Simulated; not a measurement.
# Gap series from Cu(100) / 4.75 Å vacuum / Cu(100), part 2 of 2

The current across several gaps between the same faces, first Cu(100) / 4.75 Å vacuum / Cu(100).

unnamed code; plane-wave DFT, LDA, PAW files; density and current solved under bias between two reservoirs (Landauer), atoms on ideal sites; PAW set soft_1.

So far, I/V at the lowest positive bias, per cell (G₀): step 2 (gap of 4.75 Å) 0.0717; step 3 (another cell, gap 6.5 A, plane to plane) 0.00272.

## (4) The sweep at 3.25 Å, gap 3.25 A, plane to plane

The gap changes to 3.25 Å.

The cell differs from the one that the last finished run ended in (c 67.494 → 64.244 Å).

The input, input.yaml:

```yaml
crystal:
  lattice:
    - [2.5561627297, 0.0, 0.0]
    - [0.0, 2.5561627297, 0.0]
    - [0.0, 0.0, 64.24448]
  atoms:
    - { symbol: Cu, position: [0.0, 0.0, 0.1089587775] }
    - { symbol: Cu, position: [0.5, 0.5, 0.1370931791] }
    - { symbol: Cu, position: [0.0, 0.0, 0.1652275806] }
    - { symbol: Cu, position: [0.5, 0.5, 0.1933619822] }
    - { symbol: Cu, position: [0.0, 0.0, 0.2214963838] }
    - { symbol: Cu, position: [0.5, 0.5, 0.2496307854] }
    - { symbol: Cu, position: [0.0, 0.0, 0.277765187] }
    - { symbol: Cu, position: [0.5, 0.5, 0.3058995886] }
    - { symbol: Cu, position: [0.0, 0.0, 0.3340339902] }
    - { symbol: Cu, position: [0.5, 0.5, 0.3621683917] }
    - { symbol: Cu, position: [0.0, 0.0, 0.3903027933] }
    - { symbol: Cu, position: [0.5, 0.5, 0.4184371949] }
    - { symbol: Cu, position: [0.0, 0.0, 0.4465715965] }
    - { symbol: Cu, position: [0.5, 0.5, 0.4747059981] }
    - { symbol: Cu, position: [0.5, 0.5, 0.5252940019] }
    - { symbol: Cu, position: [0.0, 0.0, 0.5534284035] }
    - { symbol: Cu, position: [0.5, 0.5, 0.5815628051] }
    - { symbol: Cu, position: [0.0, 0.0, 0.6096972067] }
    - { symbol: Cu, position: [0.5, 0.5, 0.6378316083] }
    - { symbol: Cu, position: [0.0, 0.0, 0.6659660098] }
    - { symbol: Cu, position: [0.5, 0.5, 0.6941004114] }
    - { symbol: Cu, position: [0.0, 0.0, 0.722234813] }
    - { symbol: Cu, position: [0.5, 0.5, 0.7503692146] }
    - { symbol: Cu, position: [0.0, 0.0, 0.7785036162] }
    - { symbol: Cu, position: [0.5, 0.5, 0.8066380178] }
    - { symbol: Cu, position: [0.0, 0.0, 0.8347724194] }
    - { symbol: Cu, position: [0.5, 0.5, 0.8629068209] }
    - { symbol: Cu, position: [0.0, 0.0, 0.8910412225] }
kpoints:
  mp_grid: { grid: [8, 8, 1] }
hamiltonian:
  xc: lda
  pseudopotentials: { kind: paw, paw: { folder: soft_1 }, xc_functional: pbe }
scf:
  occupations: { method: fermi_dirac, width: 0.1 }
  max_iter: 80
output:
  current_voltage:
    leads: [[6, 8], [20, 22]]
    bias: [0.6]
    kmesh: [16, 16]
    de: 0.036
    electrode_ends: [13, 14]
  write_potential: true
  write_density: true
  volumetric_format: npy
```

The run is started by

```bash
dft run input.yaml --threads 4 --pin off --max-ram 15360MiB --backend cpu --events-out ev --progress --plain --runs-dir out
```

Numbers of over 12 decimals in the logs are rounded to 6 here.

Output:

```text
[...]
Crystal: 28 atoms, lattice volume = 419.771 Å³
Basis set: ecut = 420 eV, 8275 PW (Γ)
Bands: 320, of which v1, the nominal top of the filled ones, is band 266 counted from 1 (265 counted from 0)
Symmetry: 16 space group operations
[...]
k-points: 15 of 64
[...]
k-point 2: bands = [... 262 lower, 9.9782, 9.9928, 9.9947, 9.9948, 10.0054, 10.1728, 10.4980, 10.7081, ... 50 higher]
  k-point 14: bands = [... 262 lower, 14.0472, 14.0472, 14.6588, 14.6588, 14.7218, 14.7218, 15.4057, 15.4057, ... 50 higher]
--- Current–voltage curve ---
[...]
electrodes : end at 30.50 and 33.75 Å
  density    : 322 bands, filled at a thermal energy of 1.000e-1 eV; current at 300 K
[...]
At 0 V the conductance is 3.7758e-5 S, 5.7787e14 S/m².
[key lines of the parts left out:]
SCF converged after 14 iterations
Free energy (F): -183556.074094 eV
Fermi energy:    11.502630 eV
```

Run time: 9.7 min. Hardware: 4 threads of Arm Neoverse V1, shared host; peak memory 4.5 GiB.

This step gave:

- free energy: -183556.0741 eV
- energy at zero smearing: -183555.8929 eV
- Fermi energy: 11.50 eV
- conductance at 0 V: 5.78e14 S/m²
- conductance at 0 V per cell: 0.4873 G₀
- current at 0.6 V: 2.23e-5 A
- voltage drop at 0.6 V: 0.4479 V
- I/V at the lowest positive bias, per cell: 0.4804 G₀

Cell area 6.534 Å². Current through one cell, I against bias:

```
bias (V)  current through one cell, I (μA)
   0.000                                 0
   0.600                              22.3
```

I/V at 0.6 V is 0.4804 G0 per cell, against 0.002718 at 6.5 Å.

By hand for the two widest gaps: β = ln(0.0717/0.00272) / (6.5 − 4.75) Å = 1.87 Å⁻¹, and ħ²β²/8m = 0.9525 eV Å² × β² = 3.33 eV.

## (5) Cost and result by level

Times are for 4 threads of Arm Neoverse V1, shared host. The runs compared:

```
no.  gap (A, plane to plane)  I/V at the lowest positive bias, per cell (G₀)  current at 0.6 V (A)     time  memory (GiB)
  1                     3.25                                          0.4804               2.23e-5  9.7 min           4.5
  2                     4.75                                         0.07169               3.33e-6  9.8 min           5.2
  3                      6.5                                        0.002718               1.26e-7  9.9 min           4.7
```

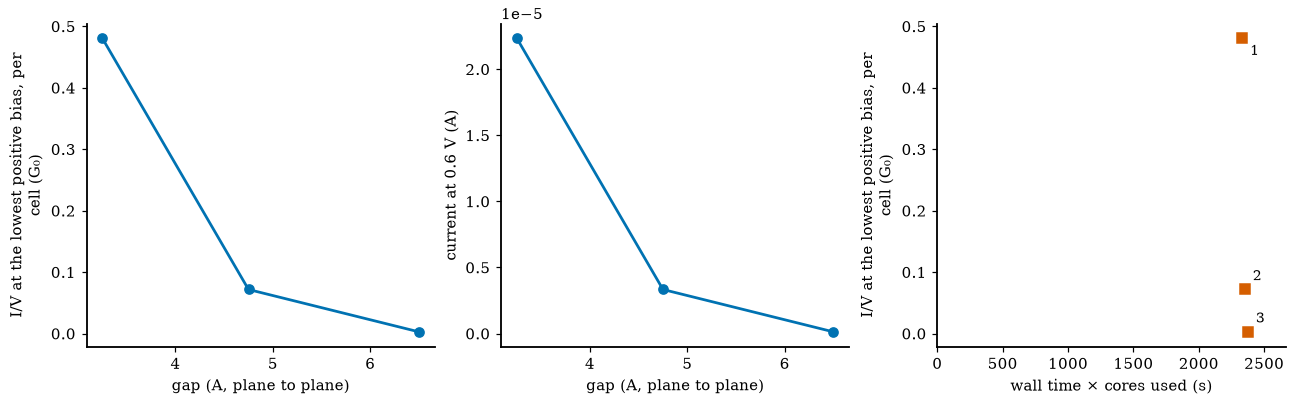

The series as plots; the last panel sets the first result against cost, with the runs numbered as in the table.

The runs together. The transmission per spin at 0 V, zone mean by energy, zero at the Fermi level:

```csv
energy (eV),3.25,4.75,6.5
-0.288,0.462,0.0575,0.00174
-0.252,0.465,0.0589,0.00183
-0.216,0.467,0.0605,0.00192
-0.180,0.470,0.0620,0.00201
-0.144,0.474,0.0637,0.00212
-0.108,0.478,0.0654,0.00222
-0.072,0.481,0.0671,0.00234
-0.036,0.483,0.0689,0.00246
0.000,0.488,0.0708,0.00259
0.036,0.491,0.0727,0.00273
0.072,0.494,0.0746,0.00288
0.108,0.498,0.0766,0.00303
0.144,0.497,0.0784,0.00319
0.180,0.506,0.0810,0.00337
0.216,0.507,0.0831,0.00356
0.252,0.510,0.0853,0.00376
0.288,0.513,0.0876,0.00397
```

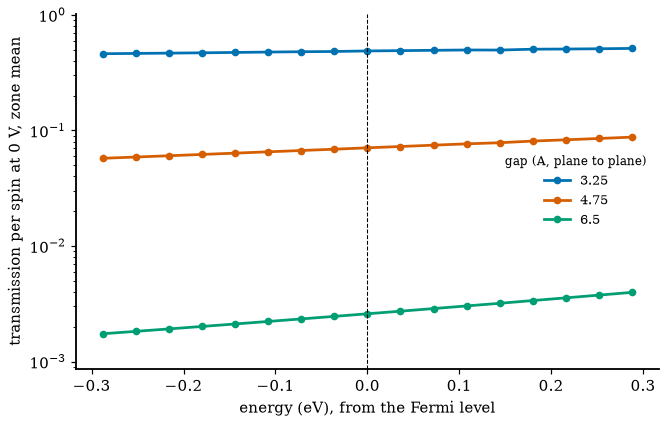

Transmission per spin at 0 V, zone mean, plotted against energy.

## (6) Outcome

```json
{
 "I/V at 0.6 V, gap 3.25 Å": "0.4804 G0 per cell",
 "I/V at 0.6 V, gap 4.75 Å": "0.07169 G0 per cell",
 "I/V at 0.6 V, gap 6.5 Å": "0.002718 G0 per cell",
 "decay constant β over all gaps": "1.60 Å⁻¹",
 "decay constant β between the two widest gaps": "1.87 Å⁻¹",
 "apparent barrier ħ²β²/8m from the widest gaps": "3.33 eV"
}
```

In words: Between the two widest gaps the current (at 0.6 V) falls by a factor of 6.5 per ångström (β = 1.9 Å⁻¹), an apparent barrier of 3.3 eV. The gaps are counted from plane to plane of nuclei. Over all gaps β is 1.6 Å⁻¹, lower, since the current saturates towards contact (0.48 G0 per cell at 3.25 Å). An apparent barrier under the work function is expected while the two surface potentials overlap. At 0.6 V the share of the bias that falls between the cuts in the two leads rises from 75 % at 3.25 Å to 99.7 % at 6.5 Å. On every other k-point the current at 3.25 Å differs by up to 4.3 % (at 0.6 V), a sign, though no proof, that the mesh serves.

[Logs are printed without paths, hosts, clocks, repeated set-up lines and the standing remarks that a program may print on its own settings, such as how far it seeks lower states.]

[Hosts, paths, dates, database ids (printed as entryN), source tags and the programs' standing remarks are cut or masked in the printed files.]
